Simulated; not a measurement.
**Geometry relaxation, with input and output: GeNH5ClO2 (part 1 of 2)**

- system: GeNH5ClO2, multiplicity 2
- method: UHF/def2-SVP

The input holds or restrains some coordinates. It belongs to a series of runs on one base structure; here: pulled along the bonds that form and break, towards end A.

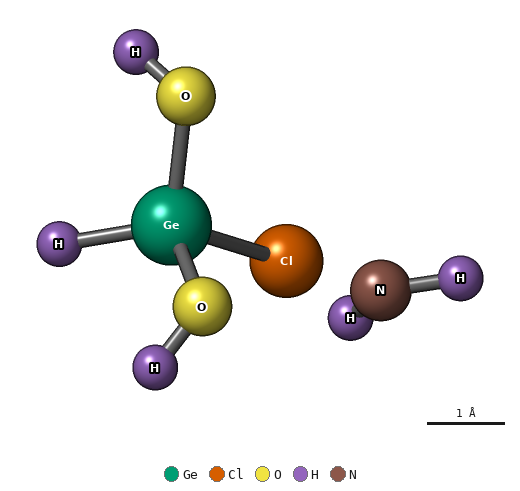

**Figure 1.** The starting structure (ball-and-stick view, seen at a tilt). Sticks mark near contacts. Bond lengths as drawn: Cl–Ge 2.47 Å, Ge–H 1.55 Å, Ge–O 1.77 Å, H–N 1.06 Å and H–O 1.01 Å.

Input file
```yaml
crystal:
  periodic: [false, false, false]
  atoms:
    - { symbol: Ge, position_ang: [0.0, 0.0, 0.0] }
    - { symbol: Cl, position_ang: [0.0, 0.0, 2.47] }
    - { symbol: O, position_ang: [1.6691, 0.0, -0.5894] }
    - { symbol: H, position_ang: [1.9855, -0.9521, -0.7061] }
    - { symbol: O, position_ang: [-0.8337, 1.4443, -0.5894] }
    - { symbol: H, position_ang: [-1.7915, 1.2136, -0.8118] }
    - { symbol: H, position_ang: [-0.73, -1.2648, -0.5162] }
    - { symbol: "N", position_ang: [0.0, 0.0, 4.5] }
    - { symbol: H, position_ang: [-0.496, -0.7725, 5.03] }
    - { symbol: H, position_ang: [0.496, 0.7725, 5.03] }
magnetization:
  spin_polarized: true
  initial_magnetization: 1
basis:
  gaussian: { orbitals: def2-SVP }
hamiltonian:
  xc: hf
relax:
  f_tol: 0.15
  max_steps: 25
  restrain:
    - { distance: [1, 7], at: 2.93, k: 30.0 }
    - { distance: [0, 1], at: 2.22, k: 30.0 }
```

Run as:
```bash
dft run input.yaml --threads 4 --pin off --max-ram 5120MiB --backend cpu --events-out ev --progress --plain --runs-dir out
```

The program's output
```
The last accepted step is kept in [file] (removed where the run ends without a failure and the disk answers)
Engine: dft, aarch64-unknown-linux-gnu
Functional definition: HF
  exchange = exact_x
  correlation = 0
1220 factors; integrals over basis functions are off by at most 3.8e-4 eV
mean field evaluation 1: about -74587.7865 eV, gradient 3.7e1 eV
mean field evaluation 2: about -74587.7894 eV, gradient 3.7e1 eV
mean field evaluation 4: about -74593.8575 eV, gradient 3.6e0 eV
mean field evaluation 8: about -74594.1131 eV, gradient 9.9e-2 eV
mean field evaluation 16: about -74594.1130 eV, gradient 2.1e-3 eV
mean field evaluation 32: about -74591.7958 eV, gradient 2.0e1 eV
mean field evaluation 64: about -74594.3145 eV, gradient 4.2e-1 eV
mean field evaluation 96: about -74594.4636 eV, gradient 3.2e-1 eV
mean field evaluation 128: about -74589.5333 eV, gradient 5.9e0 eV
mean field -74594.47317177 eV, -2741.2963271126 hartree, gradient 1.9e-5 eV, S^2 0.780947; 2 other end points of the search recorded, 0 dependent functions left out
the calculation of the forces begins
reference -74594.47317177 eV, -2741.2963271126 hartree; 39, 38 occupied and 78, 79 virtual orbitals, 1220 factors
relax step   1: F+E_penalty+E_count = -74594.47317177 eV  Δ(F+E_penalty+E_count) = +0.000e0 eV  max|allowed force component| = 8.193e0 eV/Å  E_restraint = 13.08750000 eV  max|allowed force component, restraints' pulls added| = 4.269e1 eV/Å  Δτ_max = 0.0000 Å  (274 SCF iters, accepted)
  distance Cl 1 - N 7 = 2.0300 Å
  distance Ge 0 - Cl 1 = 2.4700 Å
these checks for a lower state are left out or cut short: starts, cluster_reference, orbital_swaps, neighbouring_geometries, increment
1220 factors; integrals over basis functions are off by at most 4.5e-4 eV
mean field evaluation 160: about -74596.2774 eV, gradient 3.4e-5 eV
mean field -74596.27735317 eV, -2741.3626295561 hartree, gradient 3.4e-5 eV, S^2 0.758813; 0 other end points of the search recorded, 0 dependent functions left out
[... from here on the field's lines of each further geometry are left out, up to the last ...]
relax step   2: F+E_penalty+E_count = -74596.27735317 eV  Δ(F+E_penalty+E_count) = -1.804e0 eV  max|allowed force component| = 4.279e0 eV/Å  E_restraint = 5.01958323 eV  max|allowed force component, restraints' pulls added| = 2.270e1 eV/Å  Δτ_max = 0.1949 Å  (41 SCF iters, accepted)
relax step   3: F+E_penalty+E_count = -74596.78024286 eV  Δ(F+E_penalty+E_count) = -5.029e-1 eV  max|allowed force component| = 3.031e0 eV/Å  E_restraint = 1.06556520 eV  max|allowed force component, restraints' pulls added| = 5.017e0 eV/Å  Δτ_max = 0.1978 Å  (43 SCF iters, accepted)
relax step   4: F+E_penalty+E_count = -74597.14954932 eV  Δ(F+E_penalty+E_count) = -3.693e-1 eV  max|allowed force component| = 2.543e0 eV/Å  E_restraint = 0.06005150 eV  max|allowed force component, restraints' pulls added| = 1.531e0 eV/Å  Δτ_max = 0.1999 Å  (40 SCF iters, accepted)
relax step   5: F+E_penalty+E_count = -74597.55515891 eV  Δ(F+E_penalty+E_count) = -4.056e-1 eV  max|allowed force component| = 1.332e0 eV/Å  E_restraint = 0.01365232 eV  max|allowed force component, restraints' pulls added| = 1.386e0 eV/Å  Δτ_max = 0.1949 Å  (40 SCF iters, accepted)
relax step   6: F+E_penalty+E_count = -74597.71646759 eV  Δ(F+E_penalty+E_count) = -1.613e-1 eV  max|allowed force component| = 1.089e0 eV/Å  E_restraint = 0.01477547 eV  max|allowed force component, restraints' pulls added| = 5.414e-1 eV/Å  Δτ_max = 0.2000 Å  (44 SCF iters, accepted)
relax step   7: F+E_penalty+E_count = -74597.76053767 eV  Δ(F+E_penalty+E_count) = -4.407e-2 eV  max|allowed force component| = 1.048e0 eV/Å  E_restraint = 0.00859769 eV  max|allowed force component, restraints' pulls added| = 3.603e-1 eV/Å  Δτ_max = 0.2000 Å  (45 SCF iters, accepted)
relax step   8: F+E_penalty+E_count = -74597.79142896 eV  Δ(F+E_penalty+E_count) = -3.089e-2 eV  max|allowed force component| = 9.620e-1 eV/Å  E_restraint = 0.00798779 eV  max|allowed force component, restraints' pulls added| = 1.291e-1 eV/Å  Δτ_max = 0.2000 Å  (39 SCF iters, accepted)
relax step   9: F+E_penalty+E_count = -74597.77724010 eV  Δ(F+E_penalty+E_count) = +1.419e-2 eV  max|allowed force component| = 1.414e0 eV/Å  E_restraint = 0.00798644 eV  max|allowed force component, restraints' pulls added| = 1.443e0 eV/Å  Δτ_max = 0.1932 Å  (42 SCF iters, rejected (line search))
relax step  10: F+E_penalty+E_count = -74597.80387248 eV  Δ(F+E_penalty+E_count) = -1.244e-2 eV  max|allowed force component| = 9.231e-1 eV/Å  E_restraint = 0.00820494 eV  max|allowed force component, restraints' pulls added| = 1.629e-1 eV/Å  Δτ_max = 0.0937 Å  (39 SCF iters, accepted)
relax step  11: F+E_penalty+E_count = -74597.81597400 eV  Δ(F+E_penalty+E_count) = -1.210e-2 eV  max|allowed force component| = 9.066e-1 eV/Å  E_restraint = 0.00739092 eV  max|allowed force component, restraints' pulls added| = 1.081e-1 eV/Å  Δτ_max = 0.1000 Å  (39 SCF iters, accepted)
relax step  12: F+E_penalty+E_count = -74597.82106419 eV  Δ(F+E_penalty+E_count) = -5.090e-3 eV  max|allowed force component| = 8.924e-1 eV/Å  E_restraint = 0.00677559 eV  max|allowed force component, restraints' pulls added| = 6.715e-1 eV/Å  Δτ_max = 0.1455 Å  (39 SCF iters, accepted)
relax step  13: F+E_penalty+E_count = -74597.84192633 eV  Δ(F+E_penalty+E_count) = -2.086e-2 eV  max|allowed force component| = 9.011e-1 eV/Å  E_restraint = 0.00826001 eV  max|allowed force component, restraints' pulls added| = 4.767e-1 eV/Å  Δτ_max = 0.2000 Å  (38 SCF iters, accepted)
relax step  14: F+E_penalty+E_count = -74597.86014758 eV  Δ(F+E_penalty+E_count) = -1.822e-2 eV  max|allowed force component| = 8.866e-1 eV/Å  E_restraint = 0.00726402 eV  max|allowed force component, restraints' pulls added| = 2.382e-1 eV/Å  Δτ_max = 0.2000 Å  (38 SCF iters, accepted)
relax step  15: F+E_penalty+E_count = -74597.86460882 eV  Δ(F+E_penalty+E_count) = -4.461e-3 eV  max|allowed force component| = 8.759e-1 eV/Å  E_restraint = 0.00705655 eV  max|allowed force component, restraints' pulls added| = 3.001e-1 eV/Å  Δτ_max = 0.0349 Å  (33 SCF iters, accepted)
relax step  16: F+E_penalty+E_count = -74597.77360884 eV  Δ(F+E_penalty+E_count) = +9.100e-2 eV  max|allowed force component| = 2.101e0 eV/Å  E_restraint = 0.00682956 eV  max|allowed force component, restraints' pulls added| = 2.101e0 eV/Å  Δτ_max = 0.1969 Å  (38 SCF iters, rejected (line search))
relax step  17: F+E_penalty+E_count = -74597.87475656 eV  Δ(F+E_penalty+E_count) = -1.015e-2 eV  max|allowed force component| = 8.743e-1 eV/Å  E_restraint = 0.00721651 eV  max|allowed force component, restraints' pulls added| = 1.422e-1 eV/Å  Δτ_max = 0.0985 Å  (41 SCF iters, accepted)
relax step  18: F+E_penalty+E_count = -74597.87714379 eV  Δ(F+E_penalty+E_count) = -2.387e-3 eV  max|allowed force component| = 8.973e-1 eV/Å  E_restraint = 0.00734028 eV  max|allowed force component, restraints' pulls added| = 5.329e-1 eV/Å  Δτ_max = 0.0972 Å  (40 SCF iters, accepted)
the calculation of the forces begins
reference -74597.88989689 eV, -2741.4218894448 hartree; 39, 38 occupied and 78, 79 virtual orbitals, 1220 factors
relax step  19: F+E_penalty+E_count = -74597.88989689 eV  Δ(F+E_penalty+E_count) = -1.275e-2 eV  max|allowed force component| = 8.906e-1 eV/Å  E_restraint = 0.00711775 eV  max|allowed force component, restraints' pulls added| = 8.443e-2 eV/Å  Δτ_max = 0.1500 Å  (39 SCF iters, accepted)
  distance Cl 1 - N 7 = 2.9415 Å
  distance Ge 0 - Cl 1 = 2.2015 Å
```

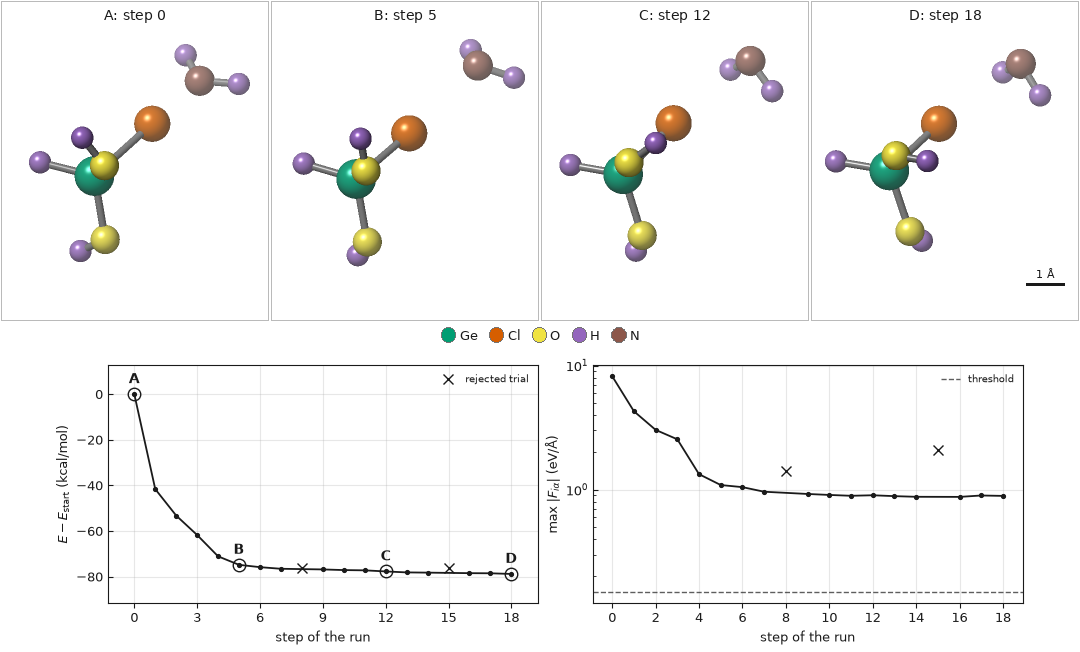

**Figure 2.** Frames of the restrained relaxation (ball-and-stick view, seen at a tilt) above the curves, on which the letters mark them (the first geometry is step 0 here and step 1 in the log).

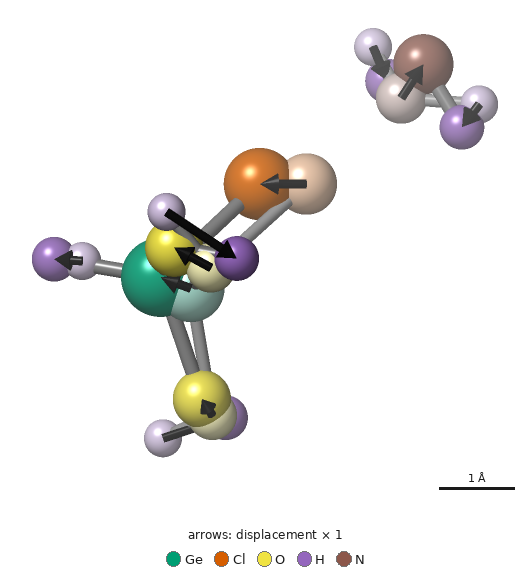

**Figure 3.** Start (faint) and end (solid) with the displacements as black arrows, at true length (ball-and-stick view, seen at a tilt). The two geometries are laid on each other by the best rigid fit. The largest move after the best rigid fit is that of H4, 1.13 Å. By element the largest moves are H 1.13 Å, Cl 0.63 Å, O 0.57 Å, N 0.54 Å, Ge 0.43 Å. Distances before and after: Ge1–Cl2 2.470 → 2.201 Å, O3–H4 1.010 → 0.947 Å, N8–H10 1.060 → 1.015 Å, Ge1–H7 1.549 → 1.509 Å. Among the angles that change: H9–N8–H10 120.0° → 103.6°, Ge1–O3–H4 109.5° → 118.6°, Ge1–O5–H6 109.5° → 118.1°. The energy falls by 78.8 kcal/mol in 18 geometry steps. The largest force component goes from 8.2 to 0.89 eV/Å. The line search rejected the trial steps at points 8, 15 (counted from 0) and went back. (Atoms are counted from 1 in the order of the input.)

```
1220 factors; integrals over basis functions are off by at most 4.4e-4 eV
mean field -74597.88989689 eV, -2741.4218894448 hartree, gradient 3.8e-5 eV, S^2 0.757771; 1 other end points of the search recorded, 0 dependent functions left out
the calculation of the forces begins
reference -74597.88989689 eV, -2741.4218894448 hartree; 39, 38 occupied and 78, 79 virtual orbitals, 1220 factors
Total energy: -74597.88989689 eV, -2741.4218894448 hartree
Atom 0 at    -0.128067    -0.359448    -0.163684 Å, force     0.062478     0.046419     0.570237 eV/Å
Atom 1 at    -0.194514    -0.429785     2.035664 Å, force    -0.036078    -0.036159    -0.890582 eV/Å
Atom 2 at     1.505768    -0.521942    -0.714343 Å, force     0.031933     0.016536     0.027223 eV/Å
Atom 3 at     2.133101     0.146410    -0.475481 Å, force    -0.084431    -0.040968    -0.019280 eV/Å
Atom 4 at    -0.681749     1.233029    -0.603011 Å, force    -0.061841     0.016425     0.008814 eV/Å
Atom 5 at    -1.371140     1.622979    -0.085711 Å, force     0.044809    -0.003048    -0.026073 eV/Å
Atom 6 at    -0.953952    -1.492416    -0.722601 Å, force    -0.009463    -0.025050    -0.000422 eV/Å
Atom 7 at     0.303145    -0.194076     4.925123 Å, force     0.053887     0.027645     0.337240 eV/Å
Atom 8 at    -0.700192    -0.349177     4.949918 Å, force    -0.000791    -0.000822    -0.003139 eV/Å
Atom 9 at     0.386999     0.785423     4.671226 Å, force    -0.000503    -0.000978    -0.004018 eV/Å
Dipole moment:    -0.489043     0.410841    -0.158825 e Å
```

Trajectory as extended XYZ (Å, eV, eV/Å), 19 frames, from step=1 to step=19
```
10
Properties=species:S:1:pos:R:3:forces:R:3 step=1 energy=-74594.47317
Ge    0.0000    0.0000    0.0000    0.0656   0.0801   2.4063
Cl    0.0000    0.0000    2.4700    0.0027  -0.0052  -8.1927
O     1.6691    0.0000   -0.5894    0.3836  -2.9797  -0.3371
H     1.9855   -0.9521   -0.7061   -0.7760   3.0276   0.3299
O    -0.8337    1.4443   -0.5894   -2.7053  -1.2356  -0.6737
H    -1.7915    1.2136   -0.8118    2.9325   0.9329   0.6487
H    -0.7300   -1.2648   -0.5162    0.1018   0.1852   0.0154
N     0.0000    0.0000    4.5000   -0.0069  -0.0146   5.7906
H    -0.4960   -0.7725    5.0300    1.1704   1.8258   0.0176
H     0.4960    0.7725    5.0300   -1.1682  -1.8163  -0.0051
10
Properties=species:S:1:pos:R:3:forces:R:3 step=2 energy=-74596.27735
Ge    0.0005    0.0007    0.0185    0.0349   0.0446   0.9142
Cl    0.0000    0.0000    2.2751    0.0194   0.0320  -4.2794
O     1.6669   -0.0135   -0.5905   -0.2197  -1.7800   0.0350
H     1.9820   -0.9373   -0.7044   -0.4507   1.9154   0.2030
O    -0.8439    1.4353   -0.5920   -1.3838  -1.1200  -0.1731
H    -1.7774    1.2183   -0.8086    1.8349   0.6165   0.4020
H    -0.7287   -1.2624   -0.5154    0.1715   0.3029   0.2340
N     0.0000   -0.0001    4.6278   -0.0059  -0.0219  -0.1013
H    -0.4946   -0.7702    5.0533    0.4441   0.6972   1.3956
H     0.4945    0.7703    5.0531   -0.4446  -0.6867   1.3699
10
Properties=species:S:1:pos:R:3:forces:R:3 step=3 energy=-74596.78024
Ge   -0.0043   -0.0081   -0.0443    0.0973   0.1344  -0.0257
Cl    0.0007    0.0013    2.0773    0.0026   0.0081  -0.5347
O     1.6670   -0.0253   -0.5910   -0.4071  -0.3996  -0.1558
H     1.9810   -0.9191   -0.7032    0.0552   0.5296   0.0157
O    -0.8538    1.4288   -0.5943   -0.1286  -0.5603  -0.2032
H    -1.7617    1.2273   -0.8059    0.4076   0.3303   0.0532
H    -0.7296   -1.2639   -0.5131   -0.0233  -0.0352  -0.1444
N     0.0001   -0.0005    4.7596    0.0120  -0.0049  -3.0307
H    -0.4943   -0.7695    5.1167   -0.1838  -0.2754   2.0295
H     0.4942    0.7699    5.1154    0.1681   0.2729   1.9961
```

Run time: the run behind this (10 atoms in its input) needed 49 s of wall time on 4 threads of Arm Neoverse V2, with a peak memory of 0.42 GiB. The host was shared with other jobs. The program was a development build.
